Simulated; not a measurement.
**H4SSi: interaction energy of a dimer with the counterpoise correction in Python**

How strongly do two molecules of H4SSi bind, and how much of that is basis error? Aim: the interaction energy of a dimer with the counterpoise correction, for H4SSi, run from a script. SMILES: [SiH3]S.

All numbers are computed with an electronic-structure code, driven from Python. Level of theory: MP2/cc-pVDZ.

**1. Starting point**

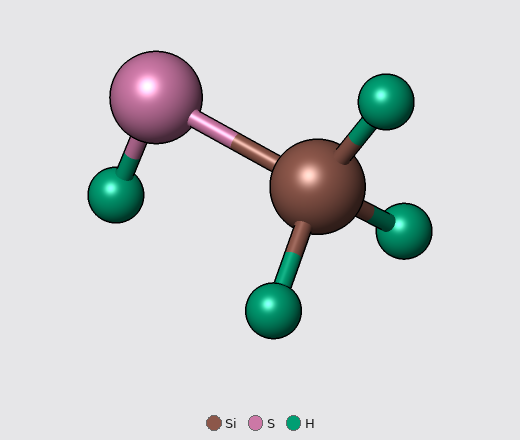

The structure that the script starts from, seen from a chosen angle (silicon brown, sulfur pink, hydrogen teal).

No structure file is read: the coordinates are typed or built in the script.

**2. The code**

File run_dimer.py:

```python
"""Interaction energy of two H4SSi molecules, with the counterpoise correction."""

import dft as az

FIRST = [
    ("Si", (-0.14, -0.3243, -0.419)),
    ("S", (0.8772, 0.0171, 1.3981)),
    ("H", (-1.6631, -0.0362, -0.1929)),
    ("H", (0.1019, -1.6563, -0.9121)),
    ("H", (0.3107, 0.6886, -1.4499)),
    ("H", (0.5135, 1.3113, 1.5759)),
]
SECOND = [
    ("Si", (0.4821, -3.2743, 4.2433)),
    ("S", (-1.3694, -4.2276, 4.5845)),
    ("H", (1.4638, -4.3171, 3.6086)),
    ("H", (1.0027, -2.6931, 5.4545)),
    ("H", (0.3108, -2.1955, 3.195)),
    ("H", (-1.6191, -4.6136, 3.3087)),
]

def energy(atoms, ghosts=()):
    molecule = az.Crystal.molecule()
    for symbol, xyz in atoms:
        molecule = molecule.atom(symbol, xyz)
    calc = (
        molecule.calculation()
        .basis(gaussian="cc-pVDZ")
        .correlation("MP2")
    )
    deck = calc.input()
    if ghosts:
        deck = deck.set(az.key.basis.gaussian.ghost_atoms, [{"symbol": s, "position_ang": list(xyz)} for s, xyz in ghosts])
    return az.Session.from_dict(deck).plan().execute().report["free_energy_ev"]

# monomers in their own basis and in the basis of the dimer
both = energy(FIRST + SECOND)
alone = energy(FIRST) + energy(SECOND)
ghosted = energy(FIRST, SECOND) + energy(SECOND, FIRST)
print(f"dimer {both:.6f} eV")
print(f"interaction, uncorrected   {(both - alone):8.3f} eV")
print(f"interaction, counterpoise  {(both - ghosted):8.3f} eV")
print(f"basis-set superposition    {(alone - ghosted):8.3f} eV")
```

**3. What the engine is handed**

The engine receives this input (first run):

```yaml
crystal:
  periodic: [false, false, false]
  atoms:
    - { symbol: Si, position_ang: [-0.14, -0.3243, -0.419] }
    - { symbol: S, position_ang: [0.8772, 0.0171, 1.3981] }
    - { symbol: H, position_ang: [-1.6631, -0.0362, -0.1929] }
    - { symbol: H, position_ang: [0.1019, -1.6563, -0.9121] }
    - { symbol: H, position_ang: [0.3107, 0.6886, -1.4499] }
    - { symbol: H, position_ang: [0.5135, 1.3113, 1.5759] }
    - { symbol: Si, position_ang: [0.4821, -3.2743, 4.2433] }
    - { symbol: S, position_ang: [-1.3694, -4.2276, 4.5845] }
    - { symbol: H, position_ang: [1.4638, -4.3171, 3.6086] }
    - { symbol: H, position_ang: [1.0027, -2.6931, 5.4545] }
    - { symbol: H, position_ang: [0.3108, -2.1955, 3.195] }
    - { symbol: H, position_ang: [-1.6191, -4.6136, 3.3087] }
basis:
  gaussian:
    orbitals: cc-pVDZ
correlation:
  method: mp2
```

**4. Running it**

Run with:

```
> python run_dimer.py
```

Log:

```text
dimer -37499.840210 eV
interaction, uncorrected      0.006 eV
interaction, counterpoise     0.031 eV
basis-set superposition       0.025 eV
```

It took 5.5 s on 1 thread of Arm Neoverse V2, shared host; peak memory 0.27 GiB.

**5. Inputs of later runs**

The engine's inputs for some of the other runs:

Run 2, against run 1:

```diff
@@ -10,6 +9,0 @@
-    - { symbol: Si, position_ang: [0.4821, -3.2743, 4.2433] }
-    - { symbol: S, position_ang: [-1.3694, -4.2276, 4.5845] }
-    - { symbol: H, position_ang: [1.4638, -4.3171, 3.6086] }
-    - { symbol: H, position_ang: [1.0027, -2.6931, 5.4545] }
-    - { symbol: H, position_ang: [0.3108, -2.1955, 3.195] }
-    - { symbol: H, position_ang: [-1.6191, -4.6136, 3.3087] }
```

Run 3, against run 1:

```diff
@@ -4,6 +3,0 @@
-    - { symbol: Si, position_ang: [-0.14, -0.3243, -0.419] }
-    - { symbol: S, position_ang: [0.8772, 0.0171, 1.3981] }
-    - { symbol: H, position_ang: [-1.6631, -0.0362, -0.1929] }
-    - { symbol: H, position_ang: [0.1019, -1.6563, -0.9121] }
-    - { symbol: H, position_ang: [0.3107, 0.6886, -1.4499] }
-    - { symbol: H, position_ang: [0.5135, 1.3113, 1.5759] }
```

Run 4, against run 1:

```diff
@@ -10,6 +9,0 @@
-    - { symbol: Si, position_ang: [0.4821, -3.2743, 4.2433] }
-    - { symbol: S, position_ang: [-1.3694, -4.2276, 4.5845] }
-    - { symbol: H, position_ang: [1.4638, -4.3171, 3.6086] }
-    - { symbol: H, position_ang: [1.0027, -2.6931, 5.4545] }
-    - { symbol: H, position_ang: [0.3108, -2.1955, 3.195] }
-    - { symbol: H, position_ang: [-1.6191, -4.6136, 3.3087] }
@@ -18,0 +13,7 @@
+    ghost_atoms:
+      - { symbol: Si, position_ang: [0.4821, -3.2743, 4.2433] }
+      - { symbol: S, position_ang: [-1.3694, -4.2276, 4.5845] }
+      - { symbol: H, position_ang: [1.4638, -4.3171, 3.6086] }
+      - { symbol: H, position_ang: [1.0027, -2.6931, 5.4545] }
+      - { symbol: H, position_ang: [0.3108, -2.1955, 3.195] }
+      - { symbol: H, position_ang: [-1.6191, -4.6136, 3.3087] }
```

**6. Run by run**

From the records of these 5 runs:

| run | system | ghost atoms | energy (eV) | iterations in all | CPU time (s) |
| --- | --- | --- | --- | --- | --- |
| 1 | H8S2Si2 | not set | -37499.8402 | 11 | 2.1 |
| 2 | H4SSi | not set | -18749.9233 | 10 | 0.33 |
| 3 | H4SSi | not set | -18749.9232 | 10 | 0.34 |
| 4 | H4SSi | a list of 6 | -18749.9449 | 10 | 1.2 |
| 5 | H4SSi | a list of 6 | -18749.9264 | 10 | 1.2 |

Totals carry meaning only in balanced differences at one level of theory.

**7. Results**

```
                        quantity     value
 interaction energy, uncorrected  0.006 eV
interaction energy, counterpoise  0.031 eV
                   runs compared         5
```

What this shows: The pair is unbound at this geometry and level. Uncorrected it is 0.006 eV, with the counterpoise correction 0.031 eV; the difference, 0.03 eV, is the superposition error. The pose is repulsive. The dimer is a generated trial pose of unrelaxed monomers, not a minimum, so the figure is no binding energy, and the basis set is small.
